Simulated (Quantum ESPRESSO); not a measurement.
## Carriers in GeF2 (invented, fluorite type)

Aim: where do the bands of GeF2 (invented, fluorite type) have their extrema, how heavy are electrons and holes, and what Seebeck coefficient follows?

Method: DFT LDA, scalar-relativistic, plane waves, GBRV ultrasoft pseudopotentials, in Quantum ESPRESSO 7.5.

**1. The starting structure**

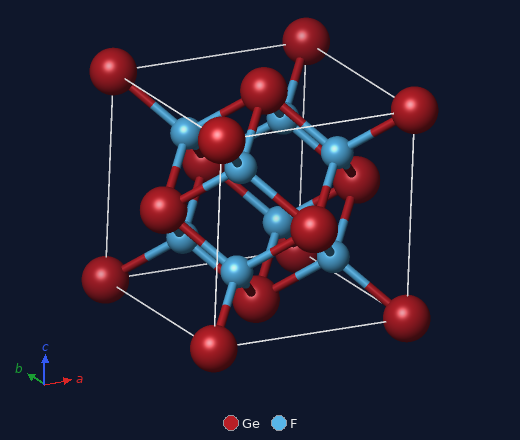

Start, viewed slightly off an axis; germanium red, fluorine blue. This picture shows the conventional cell, with its axes. Some periodic images of atoms are drawn too.

**2. A first look on a coarse mesh**

A coarse mesh with broad smearing shows cheaply whether there is a gap and how far the cell is from rest. The later settings follow from it.

probe.in reads:

```
&CONTROL
  calculation = 'scf'
  prefix      = 'x'
  outdir      = './tmp'
  pseudo_dir  = './pseudo'
  tprnfor     = .true.
  tstress     = .true.
  verbosity   = 'high'
/
&SYSTEM
  ibrav       = 0
  nat         = 3
  ntyp        = 2
  ecutwfc     = 45.0
  ecutrho     = 270.0
  occupations = 'smearing'
  smearing    = 'gaussian'
  degauss     = 0.01
/
&ELECTRONS
  conv_thr         = 1.0d-07
  mixing_beta      = 0.7
  electron_maxstep = 100
/
ATOMIC_SPECIES
 Ge     72.6300  Ge.upf
 F      18.9984  F.upf
CELL_PARAMETERS angstrom
     0.000000000    2.473830000    2.473830000
     2.473830000    0.000000000    2.473830000
     2.473830000    2.473830000    0.000000000
ATOMIC_POSITIONS crystal
 Ge     0.000000000   0.000000000   0.000000000
 F      0.250000000   0.250000000   0.250000000
 F      0.750000000   0.750000000   0.750000000
K_POINTS automatic
 6 6 6 0 0 0
```

Run with:

```
> OMP_NUM_THREADS=1 mpirun -n 4 pw.x -nk 4 -in probe.in > probe.out
```

The program printed:

```text
Program PWSCF v.7.5

     This program is part of the open-source Quantum ESPRESSO suite
     for quantum simulation of materials; please cite
         "P. Giannozzi et al., J. Phys.:Condens. Matter 21 395502 (2009);
         "P. Giannozzi et al., J. Phys.:Condens. Matter 29 465901 (2017);
         "P. Giannozzi et al., J. Chem. Phys. 152 154105 (2020);
     in publications or presentations arising from this work. More details at

     Message from routine setup:
     using ibrav=0 with symmetry is DISCOURAGED, use correct ibrav instead

     G-vector sticks info
     --------------------
     sticks:   dense  smooth     PW     G-vecs:    dense   smooth      PW
     Sum         817     547    163                15353     8363    1459

     Using Slab Decomposition

     bravais-lattice index     =            0
     lattice parameter (alat)  =       6.6113  a.u.
     unit-cell volume          =     204.3319 (a.u.)^3
     number of atoms/cell      =            3
     number of atomic types    =            2
     number of electrons       =        28.00
     number of Kohn-Sham states=           18
     kinetic-energy cutoff     =      45.0000  Ry
     charge density cutoff     =     270.0000  Ry
     scf convergence threshold =      1.0E-07
     mixing beta               =       0.7000
     number of iterations used =            8  plain     mixing
     Exchange-correlation=  SLA  PZ   NOGX NOGC
                           (   1   1   0   0   0   0   0)

     celldm(1)=   6.611252  celldm(2)=   0.000000  celldm(3)=   0.000000
     celldm(4)=   0.000000  celldm(5)=   0.000000  celldm(6)=   0.000000

     crystal axes: (cart. coord. in units of alat)
               a(1) = (   0.000000   0.707107   0.707107 )
               a(2) = (   0.707107   0.000000   0.707107 )
               a(3) = (   0.707107   0.707107   0.000000 )

     reciprocal axes: (cart. coord. in units 2 pi/alat)
               b(1) = ( -0.707107  0.707107  0.707107 )
               b(2) = (  0.707107 -0.707107  0.707107 )
               b(3) = (  0.707107  0.707107 -0.707107 )

     PseudoPot. # 1 for Ge read from file:
     ./pseudo/Ge.upf
     Pseudo is Ultrasoft + core correction, Zval = 14.0
     Using radial grid of  873 points,  6 beta functions with:
                l(1) =   0
                l(2) =   0
                l(3) =   1
                l(4) =   1
                l(5) =   2
                l(6) =   2
     Q(r) pseudized with  8 coefficients,  rinner =    1.400   1.400   1.400
                                                       1.400   1.400

     PseudoPot. # 2 for F  read from file:
     ./pseudo/F.upf
     Pseudo is Ultrasoft, Zval =  7.0
     Using radial grid of  799 points,  4 beta functions with:
                l(1) =   0
                l(2) =   0
                l(3) =   1
                l(4) =   1
     Q(r) pseudized with  8 coefficients,  rinner =    0.950   0.950   0.950

     atomic species   valence    mass     pseudopotential
     Ge               14.00    72.63000     Ge( 1.00)
     F                 7.00    18.99840     F ( 1.00)

     48 Sym. Ops., with inversion, found

                                    s                        frac. trans.

      isym =  1     identity

 cryst.   s( 1) = (     1          0          0      )
                  (     0          1          0      )
                  (     0          0          1      )

 cart.    s( 1) = (  1.0000000 -0.0000000  0.0000000 )
                  ( -0.0000000  1.0000000  0.0000000 )
                  ( -0.0000000  0.0000000  1.0000000 )

      isym =  2     180 deg rotation - cart. axis [0,0,1]

 cryst.   s( 2) = (     0          1         -1      )
                  (     1          0         -1      )
                  (     0          0         -1      )

 cart.    s( 2) = ( -1.0000000  0.0000000  0.0000000 )
                  (  0.0000000 -1.0000000  0.0000000 )
                  (  0.0000000 -0.0000000  1.0000000 )

      isym =  3     180 deg rotation - cart. axis [0,1,0]

 cryst.   s( 3) = (     0         -1          1      )
                  (     0         -1          0      )
                  (     1         -1          0      )

 cart.    s( 3) = ( -1.0000000 -0.0000000 -0.0000000 )
                  (  0.0000000  1.0000000 -0.0000000 )
                  (  0.0000000  0.0000000 -1.0000000 )

      isym =  4     180 deg rotation - cart. axis [1,0,0]

 cryst.   s( 4) = (    -1          0          0      )
                  (    -1          0          1      )
                  (    -1          1          0      )

 cart.    s( 4) = (  1.0000000  0.0000000 -0.0000000 )
                  ( -0.0000000 -1.0000000 -0.0000000 )
                  ( -0.0000000 -0.0000000 -1.0000000 )

      isym =  5     180 deg rotation - cart. axis [1,1,0]

 cryst.   s( 5) = (    -1          0          1      )
[...]
cart.    s( 5) = ( -0.0000000  1.0000000 -0.0000000 )
[...]
isym =  6     180 deg rotation - cart. axis [1,-1,0]

 cryst.   s( 6) = (     0         -1          0      )
[...]
cart.    s( 6) = (  0.0000000 -1.0000000 -0.0000000 )
[...]
isym =  7      90 deg rotation - cart. axis [0,0,-1]

 cryst.   s( 7) = (     0          1          0      )
[...]
cart.    s( 7) = (  0.0000000  1.0000000  0.0000000 )
[...]
isym =  8      90 deg rotation - cart. axis [0,0,1]

 cryst.   s( 8) = (     1          0         -1      )
[...]
cart.    s( 8) = ( -0.0000000 -1.0000000  0.0000000 )
[...]
isym =  9     180 deg rotation - cart. axis [1,0,1]

 cryst.   s( 9) = (    -1          1          0      )
[...]
cart.    s( 9) = (  0.0000000  0.0000000  1.0000000 )
[...]
isym = 10     180 deg rotation - cart. axis [-1,0,1]

 cryst.   s(10) = (     0          0         -1      )
[...]
cart.    s(10) = ( -0.0000000  0.0000000 -1.0000000 )
[...]
isym = 11      90 deg rotation - cart. axis [0,1,0]

 cryst.   s(11) = (     0          0          1      )
[...]
cart.    s(11) = ( -0.0000000 -0.0000000  1.0000000 )
[...]
isym = 12      90 deg rotation - cart. axis [0,-1,0]

 cryst.   s(12) = (     1         -1          0      )
[...]
cart.    s(12) = (  0.0000000 -0.0000000 -1.0000000 )
[...]
isym = 13     180 deg rotation - cart. axis [0,1,1]

[...]
17.0663  23.5618

     occupation numbers
     1.0000   1.0000   1.0000   1.0000   1.0000   1.0000   1.0000   1.0000
     1.0000   1.0000   1.0000   1.0000   1.0000   1.0000   0.0000   0.0000
     0.0000   0.0000

          k = 0.2357 0.0000-0.0000 (  1018 PWs)   bands (ev):

[...]
15.8487  21.9907

     occupation numbers
[...]
0.0000   0.0000

          k = 0.3536 0.1179-0.1179 (  1044 PWs)   bands (ev):

[...]
16.7585  21.0764

     occupation numbers
[...]
0.0000   0.0000

          k =-0.2357-0.4714 0.4714 (  1043 PWs)   bands (ev):

[...]
17.3547  20.4494

     occupation numbers
[...]
0.0000   0.0000

          k =-0.1179-0.3536 0.3536 (  1043 PWs)   bands (ev):

[...]
16.9250  21.0600

     occupation numbers
[...]
k = 0.0000-0.2357 0.2357 (  1041 PWs)   bands (ev):

[...]
occupation numbers
[...]
k = 0.4714 0.0000-0.0000 (  1030 PWs)   bands (ev):

[...]
occupation numbers
[...]
k =-0.1179-0.5893 0.5893 (  1046 PWs)   bands (ev):

[...]
occupation numbers
[...]
k =-0.0000-0.4714 0.4714 (  1035 PWs)   bands (ev):

[...]
occupation numbers
[...]
k =-0.7071 0.0000 0.0000 (  1034 PWs)   bands (ev):

[...]
18.1901  18.1901

     occupation numbers
[...]
0.0000   0.0000

          k =-0.2357-0.4714 0.7071 (  1044 PWs)   bands (ev):

[...]
17.3501  19.6219

     occupation numbers
[...]
0.0000   0.0000

          k =-0.1179-0.3536 0.5893 (  1054 PWs)   bands (ev):

   -14.7416 -14.6122 -13.9240 -13.9166 -13.9019 -13.4157 -13.2731  -0.4014
     1.4400   3.3453   3.3687   5.4717   5.5208  10.1032  15.5038  16.1714
    17.6955  18.9116

     occupation numbers
     1.0000   1.0000   1.0000   1.0000   1.0000   1.0000   1.0000   1.0000
     1.0000   1.0000   1.0000   1.0000   1.0000   1.0000   0.0000   0.0000
     0.0000   0.0000

          k =-0.7071 0.2357 0.0000 (  1040 PWs)   bands (ev):

   -14.7378 -14.6107 -13.9215 -13.9150 -13.8991 -13.5862 -13.0380  -0.7788
     1.2585   2.4852   4.4252   5.7110   5.8467   9.9633  14.8528  16.9924
    17.4887  18.4208

     occupation numbers
     1.0000   1.0000   1.0000   1.0000   1.0000   1.0000   1.0000   1.0000
     1.0000   1.0000   1.0000   1.0000   1.0000   1.0000   0.0000   0.0000
     0.0000   0.0000

     the Fermi energy is    12.0343 ev

!    total energy              =    -310.23000367 Ry
     estimated scf accuracy    <       0.00000002 Ry
     smearing contrib. (-TS)   =      -0.00000000 Ry
     internal energy E=F+TS    =    -310.23000367 Ry

     The total energy is F=E-TS. E is the sum of the following terms:
     one-electron contribution =    -141.49461943 Ry
     hartree contribution      =      96.34113652 Ry
     xc contribution           =     -75.86211362 Ry
     ewald contribution        =    -189.21440713 Ry

     convergence has been achieved in   7 iterations

     Forces acting on atoms (cartesian axes, Ry/au):

     atom    1 type  1   force =     0.00000000    0.00000000    0.00000000
     atom    2 type  2   force =    -0.00000000   -0.00000000    0.00000000
     atom    3 type  2   force =    -0.00000000    0.00000000   -0.00000000
     The non-local contrib.  to forces
     atom    1 type  1   force =     0.00000000    0.00000000    0.00000000
     atom    2 type  2   force =     0.00000000   -0.00000000    0.00000000
     atom    3 type  2   force =    -0.00000000    0.00000000   -0.00000000
     The ionic contribution  to forces
     atom    1 type  1   force =    -0.00000000   -0.00000000   -0.00000000
     atom    2 type  2   force =    -0.00000000    0.00000000   -0.00000000
     atom    3 type  2   force =     0.00000000    0.00000000   -0.00000000
     The local contribution  to forces
     atom    1 type  1   force =     0.00000000   -0.00000000    0.00000000
     atom    2 type  2   force =     0.00000000    0.00000000    0.00000000
     atom    3 type  2   force =     0.00000000    0.00000000    0.00000000
     The core correction contribution to forces
     atom    1 type  1   force =     0.00000000   -0.00000000    0.00000000
     atom    2 type  2   force =     0.00000000    0.00000000    0.00000000
     atom    3 type  2   force =     0.00000000    0.00000000    0.00000000
     The Hubbard contrib.    to forces
     atom    1 type  1   force =     0.00000000    0.00000000    0.00000000
     atom    2 type  2   force =     0.00000000    0.00000000    0.00000000
     atom    3 type  2   force =     0.00000000    0.00000000    0.00000000
     The SCF correction term to forces
     atom    1 type  1   force =    -0.00000000    0.00000000   -0.00000000
     atom    2 type  2   force =     0.00000000   -0.00000000   -0.00000000
     atom    3 type  2   force =     0.00000000    0.00000000   -0.00000000

     Total force =     0.000000     Total SCF correction =     0.000000

     Computing stress (Cartesian axis) and pressure

          total   stress  (Ry/bohr**3)                   (kbar)     P=      458.43
   0.00311635  -0.00000000   0.00000000          458.43       -0.00        0.00
  -0.00000000   0.00311635   0.00000000           -0.00      458.43        0.00
   0.00000000  -0.00000000   0.00311635            0.00       -0.00      458.43

     kinetic stress (kbar)  24841.58      0.00      0.00
                                0.00  24841.58      0.00
                                0.00     -0.00  24841.58

     local   stress (kbar)   5319.39      0.00      0.00
                                0.00   5319.39      0.00
                                0.00      0.00   5319.39

     nonloc. stress (kbar)   3995.62     -0.00      0.00
                               -0.00   3995.62     -0.00
                                0.00     -0.00   3995.62

     hartree stress (kbar)  23119.69      0.00      0.00
                                0.00  23119.69      0.00
                                0.00      0.00  23119.69

     exc-cor stress (kbar)  10477.10      0.00      0.00
                                0.00  10477.10      0.00
                                0.00      0.00  10477.10

     corecor stress (kbar) -21887.77     -0.00      0.00
                               -0.00 -21887.77      0.00
                                0.00      0.00 -21887.77

     ewald   stress (kbar) -45407.17      0.00      0.00
                                0.00 -45407.17      0.00
                                0.00      0.00 -45407.17

     hubbard stress (kbar)      0.00      0.00      0.00
                                0.00      0.00      0.00
                                0.00      0.00      0.00

     DFT-D   stress (kbar)      0.00      0.00      0.00
[...]
XDM     stress (kbar)      0.00      0.00      0.00
[...]
dft-nl  stress (kbar)      0.00      0.00      0.00
                                0.00      0.00      0.00
                                0.00      0.00      0.00

     TS-vdW  stress (kbar)      0.00      0.00      0.00
                                0.00      0.00      0.00
                                0.00      0.00      0.00

     MDB     stress (kbar)      0.00      0.00      0.00
                                0.00      0.00      0.00
                                0.00      0.00      0.00

     3D-RISM stress (kbar)      0.00      0.00      0.00
                                0.00      0.00      0.00
                                0.00      0.00      0.00

     Writing all to output data dir ./tmp/x.save/ :
     XML data file, charge density, pseudopotentials, collected wavefunctions

   JOB DONE.
```

The job ended after 2.2 s (4 MPI ranks of Arm Neoverse V1, shared host; peak memory 0.08 GiB).

A gap read on the k-mesh alone can miss the band edges.

Numbers from this step:

```yaml
free_energy: -4220.8942 eV
energy_per_atom: -1406.9647 eV
volume_per_atom: 10.09 Å³
pressure: 45.84 GPa
gap_on_the_ground_state_mesh: 3.123 eV
```

The cell starts compressed (45.8 GPa), and the mesh shows a gap of 3.12 eV.

[end of part 1 of 6]

[Launcher and loader lines and one remark on files are left out of these logs.]

[Logs are printed without paths, hosts, clocks, repeated set-up lines and the standing remarks that a program may print on its own settings, such as how far it seeks lower states.]

[Hosts, paths, dates, database ids (printed as entryN), source tags and the programs' standing remarks are cut or masked in the printed files.]
